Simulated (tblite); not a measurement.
**BSiH$_{4}$O$_{2}$F: geometry relaxation (part 1 of 2)**

BSiH$_{4}$O$_{2}$F, SMILES OB(O)[SiH2]F, computed with GFN2-xTB geometry optimisation, gas phase (tblite 0.8.0).

It belongs to a series of runs on one base structure; here: H on Si replaced by B(OH)2.

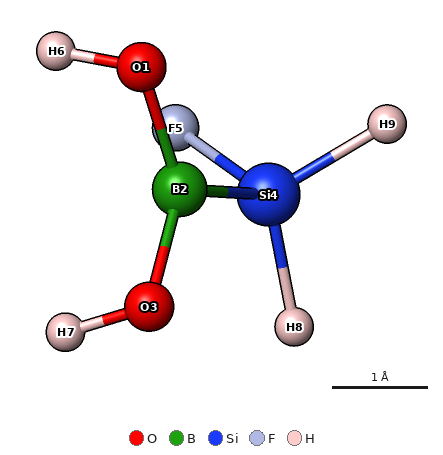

Figure 1. The structure as given in the input (ball-and-stick view, seen at a tilt; atoms are numbered from 1 in the order of the input). Bond lengths as drawn: B–O 1.46 to 1.47 Å, B–Si 1.94 Å, F–Si 1.70 Å, H–O 0.98 to 0.99 Å and H–Si 1.46 Å.

Input file:
```
{"job": {"kind": "relax", "xc": "GFN2-xTB", "basis": "xTB"}, "charge": 0, "multiplicity": 1}
O      1.618600     0.800100     0.609700
B      0.690500    -0.016700    -0.184400
O      1.216600    -1.156600    -0.938800
Si    -1.199000     0.409300    -0.224500
F     -1.826200     0.317000     1.354500
H      1.624700     0.373600     1.500600
H      1.157900    -1.918200    -0.322800
H     -1.890700    -0.559300    -1.072800
H     -1.379000     1.756700    -0.746800
```

The first line tells a small driver script what to run in tblite; the rest is the geometry in Å.

Run as:
```bash
OMP_NUM_THREADS=1 python <driver script> task.json out
```

What the program printed:
```
step      E/eV     max force
  0    -488.35220    2.631
  1    -488.62505    1.427
  2    -488.72724    1.024
  3    -488.76257    0.740
  4    -488.85446    0.856
  5    -488.88672    0.743
  6    -489.01923    0.753
  7    -489.05689    0.615
  8    -489.12507    0.667
  9    -489.20173    0.892
 10    -489.27178    1.139
 11    -489.39395    1.426
 12    -489.51003    1.383
 13    -489.57063    1.206
 14    -489.66043    1.133
 15    -489.70779    0.771
 16    -489.78502    0.717
 17    -489.84523    0.627
 18    -489.87251    0.873
 19    -489.88241    0.912
 20    -489.90049    0.408
 21    -489.91877    0.372
 22    -489.94450    0.497
 23    -489.95935    0.344
 24    -489.97198    0.334
 25    -489.98381    0.330
 26    -489.99622    0.349
 27    -490.00311    0.203
 28    -490.00590    0.144
 29    -490.00802    0.169
 30    -490.01064    0.216
 31    -490.01407    0.187
 32    -490.01814    0.199
 33    -490.02180    0.181
 34    -490.02426    0.203
 35    -490.02647    0.245
 36    -490.02892    0.188
 37    -490.03141    0.106
 38    -490.03268    0.090
 39    -490.03325    0.095
 40    -490.03363    0.076
 41    -490.03403    0.058
 42    -490.03440    0.041
 43    -490.03459    0.022
 44    -490.03464    0.015
 45    -490.03465    0.014
 46    -490.03467    0.012
 47    -490.03471    0.014
 48    -490.03473    0.011
 49    -490.03475    0.006
```

Trajectory as extended XYZ (Å, eV, eV/Å), 50 frames, from step=0 to step=49:
```
9
Properties=species:S:1:pos:R:3:forces:R:3 step=0 energy=-488.35220
O     1.6186    0.8001    0.6097   -1.4510  -2.1950   0.0330
B     0.6905   -0.0167   -0.1844    2.4700  -0.4690   0.2770
O     1.2166   -1.1566   -0.9388   -0.8620   0.9000   2.1580
Si   -1.1990    0.4093   -0.2245   -0.4180   0.0200   0.6910
F    -1.8262    0.3170    1.3545    0.4790   0.0970  -1.5290
H     1.6247    0.3736    1.5006    0.2870   0.8360  -1.0870
H     1.1579   -1.9182   -0.3228    0.2820   0.6410  -0.9570
H    -1.8907   -0.5593   -1.0728   -0.3910   0.0420   0.2340
H    -1.3790    1.7567   -0.7468   -0.3970   0.1260   0.1800
9
Properties=species:S:1:pos:R:3:forces:R:3 step=1 energy=-488.62505
O     1.5979    0.7687    0.6101   -0.7150  -1.1150  -0.5310
B     0.7258   -0.0234   -0.1804    0.7010  -0.1760   0.2440
O     1.2043   -1.1437   -0.9079   -0.3440   0.8950   1.0390
Si   -1.2050    0.4096   -0.2147    0.2490   0.0090   0.0640
F    -1.8193    0.3184    1.3327    0.2620   0.0730  -0.9970
H     1.6288    0.3855    1.4851    0.3360   0.3020   0.0240
H     1.1620   -1.9090   -0.3364    0.2550  -0.1220  -0.3410
H    -1.8963   -0.5586   -1.0694   -0.3470   0.0820   0.2790
H    -1.3847    1.7585   -0.7442   -0.3980   0.0520   0.2200
9
Properties=species:S:1:pos:R:3:forces:R:3 step=2 energy=-488.72724
O     1.5760    0.7347    0.5970    0.2960  -0.1210   0.2740
B     0.7503   -0.0291   -0.1735   -1.0180   0.0920   0.0620
O     1.1933   -1.1188   -0.8759    0.1740  -0.2120   0.1940
Si   -1.1999    0.4099   -0.2111    0.5380   0.0590  -0.6310
F    -1.8114    0.3205    1.3035    0.0090   0.0400  -0.3280
H     1.6380    0.3954    1.4826    0.3870   0.2340   0.1740
H     1.1691   -1.9103   -0.3477    0.2840  -0.2180  -0.2650
H    -1.9060   -0.5565   -1.0618   -0.2880   0.1140   0.2930
H    -1.3957    1.7602   -0.7382   -0.3820   0.0130   0.2260
9
Properties=species:S:1:pos:R:3:forces:R:3 step=3 energy=-488.76257
O     1.5759    0.7264    0.5993    0.2100   0.0110   0.0440
B     0.7414   -0.0290   -0.1715   -0.7310   0.0520   0.1050
O     1.1935   -1.1178   -0.8668    0.1290  -0.0580   0.0020
Si   -1.1920    0.4108   -0.2190    0.3280   0.0910  -0.5620
F    -1.8098    0.3214    1.2935    0.0220   0.0360  -0.3110
H     1.6450    0.4009    1.4836    0.3990   0.1290   0.3980
H     1.1744   -1.9128   -0.3538    0.2850  -0.4070  -0.1180
H    -1.9118   -0.5545   -1.0564   -0.2780   0.0920   0.2520
H    -1.4030    1.7607   -0.7340   -0.3660   0.0540   0.1900
9
Properties=species:S:1:pos:R:3:forces:R:3 step=4 energy=-488.85446
O     1.5747    0.6917    0.6018    0.0100   0.2550   0.3240
B     0.7019   -0.0298   -0.1581    0.6800  -0.2070   0.2170
O     1.1940   -1.1074   -0.8310   -0.0880  -0.4180  -0.2520
Si   -1.1594    0.4181   -0.2619   -0.7650   0.2680  -0.2740
F    -1.8009    0.3263    1.2411    0.0510   0.0210  -0.1600
H     1.6854    0.4252    1.5036    0.3350   0.1070   0.1840
H     1.2043   -1.9394   -0.3796    0.3010  -0.2580  -0.0930
H    -1.9434   -0.5448   -1.0284   -0.2330  -0.0120   0.0400
H    -1.4429    1.7660   -0.7127   -0.2910   0.2420   0.0130
9
Properties=species:S:1:pos:R:3:forces:R:3 step=5 energy=-488.88672
O     1.5746    0.6855    0.6082   -0.0590   0.2830   0.2760
B     0.7006   -0.0329   -0.1515    0.6960  -0.2130   0.1510
O     1.1929   -1.1113   -0.8241   -0.1550  -0.3310  -0.2790
Si   -1.1612    0.4238   -0.2776   -0.6180   0.2240  -0.1970
F    -1.7978    0.3280    1.2246    0.0190   0.0180  -0.0570
H     1.7010    0.4337    1.5106    0.3400   0.0640   0.2220
H     1.2167   -1.9493   -0.3886    0.3210  -0.3040  -0.0290
H    -1.9553   -0.5423   -1.0202   -0.2540  -0.0620  -0.0440
H    -1.4580    1.7709   -0.7067   -0.2890   0.3220  -0.0440
9
Properties=species:S:1:pos:R:3:forces:R:3 step=6 energy=-489.01923
O     1.5706    0.6561    0.6552   -0.3680   0.2030   0.4970
B     0.7072   -0.0582   -0.1109    0.3940  -0.0350  -0.2700
O     1.1789   -1.1420   -0.7897   -0.4680  -0.5890  -0.0260
Si   -1.1766    0.4626   -0.3768    0.3130  -0.0410   0.1740
F    -1.7805    0.3385    1.1280   -0.1070   0.0080   0.4770
H     1.8074    0.4863    1.5602    0.2460  -0.0700  -0.1820
H     1.3037   -2.0203   -0.4419    0.4020   0.2360  -0.0060
H    -2.0378   -0.5314   -0.9754   -0.2160  -0.1580  -0.3990
H    -1.5592    1.8145   -0.6739   -0.1970   0.4460  -0.2660
9
Properties=species:S:1:pos:R:3:forces:R:3 step=7 energy=-489.05689
O     1.5657    0.6591    0.6742   -0.5630   0.0670   0.1780
B     0.7191   -0.0646   -0.1062    0.2470  -0.0030  -0.3620
O     1.1693   -1.1618   -0.7890   -0.6130  -0.0330   0.0410
Si   -1.1821    0.4713   -0.3944    0.4120  -0.0730   0.2900
F    -1.7792    0.3405    1.1190   -0.0490   0.0210   0.3720
H     1.8322    0.4943    1.5686    0.3040  -0.1670  -0.0630
H     1.3273   -2.0316   -0.4511    0.5000  -0.0270   0.1600
H    -2.0569   -0.5321   -0.9738   -0.1100  -0.0540  -0.3690
H    -1.5819    1.8309   -0.6725   -0.1280   0.2670  -0.2450
9
Properties=species:S:1:pos:R:3:forces:R:3 step=8 energy=-489.12507
O     1.5415    0.6606    0.7126   -0.6450  -0.0680   0.1220
B     0.7465   -0.0774   -0.1039   -0.2310   0.2090  -0.3900
O     1.1358   -1.1948   -0.7817   -0.6180  -0.1050   0.2290
Si   -1.1842    0.4876   -0.4237    0.2640  -0.0480   0.3700
F    -1.7755    0.3454    1.1024    0.0730   0.0430   0.1810
H     1.8901    0.5079    1.5840    0.3120  -0.2960  -0.2440
H     1.3869   -2.0570   -0.4668    0.5720   0.2260   0.1680
H    -2.0971   -0.5321   -0.9754    0.2000   0.2390  -0.2550
H    -1.6305    1.8658   -0.6727    0.0710  -0.2000  -0.1820
9
Properties=species:S:1:pos:R:3:forces:R:3 step=9 energy=-489.20173
O     1.5000    0.6756    0.7511   -0.6440  -0.3460  -0.0560
B     0.7809   -0.0819   -0.1206   -0.7900   0.3230  -0.2590
O     1.0857   -1.2355   -0.7835   -0.4690   0.1440   0.5170
Si   -1.1853    0.4964   -0.4210    0.0460  -0.0020   0.2840
F    -1.7750    0.3490    1.1185    0.2130   0.0670  -0.1850
H     1.9349    0.5008    1.5825    0.3470  -0.3730  -0.3870
H     1.4459   -2.0602   -0.4654    0.6080   0.2920   0.1490
H    -2.1163   -0.5309   -0.9984    0.4600   0.5030  -0.0230
H    -1.6571    1.8927   -0.6885    0.2290  -0.6080  -0.0400
9
Properties=species:S:1:pos:R:3:forces:R:3 step=10 energy=-489.27178
O     1.4563    0.6771    0.7756   -0.2610  -0.4910   0.2730
B     0.7927   -0.0792   -0.1380   -1.1000   0.2870  -0.0620
O     1.0405   -1.2600   -0.7722   -0.0390  -0.1590   0.7260
Si   -1.1791    0.5007   -0.4115   -0.1870   0.0580   0.0550
F    -1.7714    0.3527    1.1276    0.2570   0.0700  -0.2890
H     1.9718    0.4891    1.5732    0.0790  -0.3040  -0.8520
H     1.4976   -2.0548   -0.4622    0.3270   0.7120  -0.0270
H    -2.1229   -0.5228   -1.0165    0.5960   0.6110   0.1210
H    -1.6721    1.9031   -0.7012    0.3280  -0.7850   0.0540
9
Properties=species:S:1:pos:R:3:forces:R:3 step=11 energy=-489.39395
O     1.3850    0.6800    0.7841    0.1480  -0.5340   0.2590
B     0.7820   -0.0553   -0.1862   -1.3550   0.0930   0.4330
O     0.9803   -1.2734   -0.7549    0.3140  -0.0480   0.6330
Si   -1.1609    0.4860   -0.3411   -0.6070   0.3080  -0.8270
F    -1.7688    0.3541    1.1838    0.2680   0.0410  -0.3910
H     1.9704    0.4357    1.5171    0.0940  -0.1920  -0.7820
H     1.5332   -1.9954   -0.4278    0.2700   0.5220  -0.0860
H    -2.0752   -0.5031   -1.0642    0.5800   0.5970   0.4580
H    -1.6324    1.8774   -0.7360    0.2880  -0.7870   0.3030
9
Properties=species:S:1:pos:R:3:forces:R:3 step=12 energy=-489.51003
O     1.3524    0.6491    0.7901    0.6080  -0.1260   0.8320
B     0.7386   -0.0456   -0.1893   -0.5200  -0.2900   0.6650
O     0.9579   -1.2698   -0.7139    0.6290  -0.7920   0.3260
Si   -1.1474    0.4906   -0.3505   -1.0390   0.3660  -0.8370
F    -1.7564    0.3588    1.1636    0.1860   0.0260  -0.1600
H     1.9999    0.4255    1.4968   -0.3860  -0.1550  -1.2000
H     1.5738   -1.9822   -0.4308   -0.2280   1.0680  -0.1540
H    -2.0672   -0.4789   -1.0589    0.4800   0.4300   0.3170
H    -1.6380    1.8585   -0.7323    0.2700  -0.5270   0.2110
9
Properties=species:S:1:pos:R:3:forces:R:3 step=13 energy=-489.57063
O     1.3563    0.6288    0.7722   -0.3450   0.6280   0.1920
B     0.6819   -0.0367   -0.1814    0.7110  -0.6240   0.7480
O     0.9754   -1.2460   -0.6921   -0.5240  -0.2340  -0.4320
Si   -1.1548    0.4885   -0.3507   -0.8380   0.2310  -0.4720
F    -1.7481    0.3586    1.1620    0.0490   0.0130   0.0210
H     1.9727    0.4024    1.4591    0.4650  -0.4890  -0.2800
H     1.5558   -1.9463   -0.4175    0.6220   0.2100   0.2840
H    -2.0242   -0.4564   -1.0499   -0.0590  -0.0730  -0.0400
H    -1.6013    1.8130   -0.7268   -0.0810   0.3370  -0.0200
9
Properties=species:S:1:pos:R:3:forces:R:3 step=14 energy=-489.66043
O     1.3214    0.6272    0.8086    0.2700   0.0880   0.3530
B     0.6807   -0.0469   -0.1729    0.2590  -0.5100   0.7640
O     0.9385   -1.2764   -0.6744    0.5700  -0.6730   0.1120
Si   -1.1746    0.5064   -0.3765   -0.0290  -0.1070   0.0740
F    -1.7374    0.3643    1.1506    0.0100   0.0400  -0.0620
H     2.0217    0.3891    1.4397   -0.2530  -0.2450  -0.8230
H     1.6196   -1.9386   -0.4184   -0.4070   1.0550  -0.0650
H    -2.0319   -0.4379   -1.0528   -0.2710  -0.2890  -0.2320
H    -1.6245    1.8188   -0.7289   -0.1510   0.6410  -0.1220
9
Properties=species:S:1:pos:R:3:forces:R:3 step=15 energy=-489.70779
O     1.3156    0.6339    0.8166    0.3580  -0.1190   0.2770
B     0.6894   -0.0576   -0.1600   -0.2990  -0.3560   0.4880
O     0.9364   -1.2882   -0.6759    0.4870  -0.2530   0.2420
Si   -1.1838    0.5084   -0.3778    0.2410  -0.0990   0.0680
F    -1.7358    0.3656    1.1527   -0.0220   0.0460  -0.0730
H     2.0272    0.3781    1.4260   -0.2010  -0.1820  -0.7040
H     1.6271   -1.9244   -0.4139   -0.2050   0.7430  -0.0230
H    -2.0347   -0.4398   -1.0597   -0.2600  -0.2480  -0.2010
H    -1.6279    1.8300   -0.7333   -0.1000   0.4680  -0.0750
9
Properties=species:S:1:pos:R:3:forces:R:3 step=16 energy=-489.78502
O     1.2937    0.6318    0.8369    0.5110  -0.3870   0.1230
B     0.6738   -0.0817   -0.1267   -0.7020  -0.0600   0.1310
O     0.9266   -1.3061   -0.6565    0.3950   0.1600   0.2970
Si   -1.1955    0.5139   -0.3838    0.4420  -0.0480   0.0910
F    -1.7266    0.3711    1.1491   -0.1570   0.0520   0.0200
H     2.0469    0.3405    1.3722   -0.1530  -0.0620  -0.4470
H     1.6613   -1.8753   -0.3995    0.0330   0.3030   0.0500
H    -2.0342   -0.4334   -1.0751   -0.3300  -0.2680  -0.2240
H    -1.6324    1.8451   -0.7418   -0.0400   0.3110  -0.0410
9
Properties=species:S:1:pos:R:3:forces:R:3 step=17 energy=-489.84523
O     1.2831    0.6193    0.8524    0.3240  -0.3900  -0.0710
B     0.6422   -0.1061   -0.0876   -0.5870   0.1830  -0.1230
O     0.9263   -1.3136   -0.6306    0.1340   0.3040   0.1950
Si   -1.1995    0.5191   -0.3922    0.2520   0.0020   0.0400
F    -1.7198    0.3776    1.1402   -0.2970   0.0630   0.1390
H     2.0634    0.3031    1.3144    0.1060  -0.0760  -0.1240
H     1.6944   -1.8247   -0.3844    0.3110  -0.0180   0.1420
H    -2.0393   -0.4309   -1.0898   -0.2880  -0.1710  -0.1850
H    -1.6371    1.8622   -0.7476    0.0460   0.1030  -0.0120
9
Properties=species:S:1:pos:R:3:forces:R:3 step=18 energy=-489.87251
O     1.2630    0.5987    0.8693    0.7160  -0.4990   0.0200
B     0.6001   -0.1213   -0.0588   -0.1170   0.1430  -0.1640
O     0.9160   -1.3215   -0.5962    0.6060   0.0310   0.2220
Si   -1.2006    0.5246   -0.3956   -0.2180   0.0260   0.0010
F    -1.7164    0.3857    1.1383   -0.4020   0.0860   0.1470
H     2.0875    0.2587    1.2492   -0.2470   0.1130  -0.1410
H     1.7426   -1.7680   -0.3647   -0.2090   0.1670   0.0230
H    -2.0413   -0.4233   -1.1103   -0.2320  -0.0710  -0.1150
H    -1.6372    1.8725   -0.7563    0.1030   0.0050   0.0080
9
Properties=species:S:1:pos:R:3:forces:R:3 step=19 energy=-489.88241
O     1.2832    0.5825    0.8638   -0.5070   0.1350  -0.2890
B     0.5764   -0.1300   -0.0374    0.4470   0.1220  -0.2230
O     0.9370   -1.3101   -0.5850   -0.3900   0.2080  -0.1350
Si   -1.2038    0.5250   -0.4002   -0.4910  -0.0050   0.0520
F    -1.7257    0.3897    1.1363   -0.4220   0.1020   0.0830
H     2.0844    0.2428    1.2239    0.7920  -0.3440   0.2940
H     1.7456   -1.7451   -0.3538    0.5780  -0.1980   0.2560
H    -2.0510   -0.4306   -1.1170   -0.1330   0.0670  -0.0430
H    -1.6326    1.8817   -0.7556    0.1250  -0.0870   0.0050
9
Properties=species:S:1:pos:R:3:forces:R:3 step=20 energy=-489.90049
O     1.2763    0.5829    0.8663    0.0550  -0.0780  -0.1070
B     0.5823   -0.1265   -0.0453    0.1830   0.1230  -0.1790
O     0.9309   -1.3139   -0.5843    0.0470   0.0630  -0.0320
Si   -1.2090    0.5251   -0.3962   -0.3530  -0.0570   0.0700
F    -1.7301    0.3909    1.1415   -0.3940   0.1000   0.0290
H     2.0913    0.2394    1.2233    0.3060  -0.1300   0.0950
H     1.7528   -1.7435   -0.3516    0.2040  -0.0270   0.1440
H    -2.0504   -0.4280   -1.1208   -0.1490   0.0500  -0.0320
H    -1.6306    1.8796   -0.7582    0.1010  -0.0450   0.0110
9
Properties=species:S:1:pos:R:3:forces:R:3 step=21 energy=-489.91877
O     1.2771    0.5774    0.8673    0.3280  -0.1440  -0.0220
B     0.5841   -0.1227   -0.0520    0.0020   0.0890  -0.0960
O     0.9320   -1.3154   -0.5811    0.2770  -0.0130  -0.0010
Si   -1.2215    0.5236   -0.3898   -0.1830  -0.1210   0.0950
F    -1.7457    0.3954    1.1494   -0.3530   0.0960  -0.0660
H     2.1020    0.2277    1.2145    0.0280  -0.0140  -0.0150
H     1.7652   -1.7332   -0.3424   -0.0310   0.0720   0.0690
H    -2.0552   -0.4270   -1.1294   -0.1410   0.0700   0.0130
H    -1.6244    1.8802   -0.7618    0.0720  -0.0340   0.0240
9
Properties=species:S:1:pos:R:3:forces:R:3 step=22 energy=-489.94450
O     1.2888    0.5622    0.8658    0.4840  -0.0960   0.0600
B     0.5821   -0.1172   -0.0590   -0.1270  -0.0320   0.0540
O     0.9440   -1.3142   -0.5740    0.3500  -0.0540  -0.0370
Si   -1.2488    0.5182   -0.3778    0.1000  -0.1660   0.0950
F    -1.7850    0.4068    1.1608   -0.2880   0.0790  -0.1970
H     2.1247    0.2009    1.1932   -0.2360   0.0860  -0.1250
H     1.7895   -1.7085   -0.3210   -0.2090   0.1400  -0.0040
H    -2.0708   -0.4262   -1.1459   -0.1090   0.1210   0.1020
H    -1.6110    1.8839   -0.7672    0.0340  -0.0790   0.0530
9
Properties=species:S:1:pos:R:3:forces:R:3 step=23 energy=-489.95935
O     1.3055    0.5516    0.8619    0.2910   0.0410   0.0510
B     0.5797   -0.1155   -0.0596   -0.0910  -0.0970   0.1430
O     0.9586   -1.3099   -0.5719    0.1810  -0.0520  -0.1050
Si   -1.2668    0.5121   -0.3711    0.2680  -0.1360   0.0750
F    -1.8186    0.4161    1.1628   -0.2490   0.0590  -0.2300
H     2.1399    0.1839    1.1803   -0.1880   0.0520  -0.1330
H     1.8035   -1.6929   -0.3062   -0.1520   0.1250  -0.0110
H    -2.0864   -0.4257   -1.1534   -0.0810   0.1460   0.1430
H    -1.6019    1.8863   -0.7680    0.0210  -0.1380   0.0660
9
Properties=species:S:1:pos:R:3:forces:R:3 step=24 energy=-489.97198
O     1.3237    0.5432    0.8576    0.0010   0.1690   0.0250
B     0.5743   -0.1183   -0.0523    0.0500  -0.1300   0.1620
O     0.9742   -1.3047   -0.5713   -0.0600  -0.0290  -0.1540
Si   -1.2781    0.5054   -0.3670    0.3220  -0.0760   0.0490
F    -1.8528    0.4256    1.1578   -0.2250   0.0360  -0.2010
H     2.1535    0.1670    1.1651   -0.0470  -0.0100  -0.1010
H     1.8162   -1.6758   -0.2924   -0.0210   0.0740   0.0010
H    -2.1033   -0.4232   -1.1564   -0.0490   0.1540   0.1560
H    -1.5941    1.8869   -0.7663    0.0280  -0.1880   0.0640
9
Properties=species:S:1:pos:R:3:forces:R:3 step=25 energy=-489.98381
O     1.3395    0.5395    0.8533   -0.2450   0.2210   0.0010
B     0.5706   -0.1237   -0.0419    0.1590  -0.1120   0.1270
O     0.9868   -1.2997   -0.5742   -0.2230  -0.0120  -0.1380
Si   -1.2809    0.4978   -0.3629    0.2740  -0.0110   0.0160
F    -1.8866    0.4343    1.1484   -0.1980   0.0110  -0.1370
H     2.1637    0.1527    1.1504    0.1070  -0.0540  -0.0560
H     1.8254   -1.6601   -0.2807    0.0920   0.0160  -0.0060
H    -2.1183   -0.4178   -1.1548   -0.0130   0.1390   0.1450
H    -1.5866    1.8829   -0.7629    0.0470  -0.1980   0.0480
9
Properties=species:S:1:pos:R:3:forces:R:3 step=26 energy=-489.99622
O     1.3523    0.5392    0.8495   -0.3100   0.1580   0.0280
B     0.5686   -0.1314   -0.0285    0.2000  -0.0620   0.0430
O     0.9967   -1.2952   -0.5791   -0.2470  -0.0180  -0.0430
Si   -1.2766    0.4890   -0.3580    0.1350   0.0410   0.0030
F    -1.9255    0.4437    1.1340   -0.1540  -0.0160  -0.0550
H     2.1737    0.1381    1.1330    0.1540  -0.0230  -0.0340
H     1.8346   -1.6426   -0.2697    0.1290  -0.0300  -0.0540
H    -2.1329   -0.4073   -1.1485    0.0200   0.0890   0.1040
H    -1.5774    1.8725   -0.7579    0.0740  -0.1390   0.0090
```

The GFN2-xTB geometry optimisation behind this (9 atoms in its input) took 0.3 s of wall time on one thread of Arm Neoverse N1, with a peak memory of 0.18 GiB. The host was shared with other jobs.
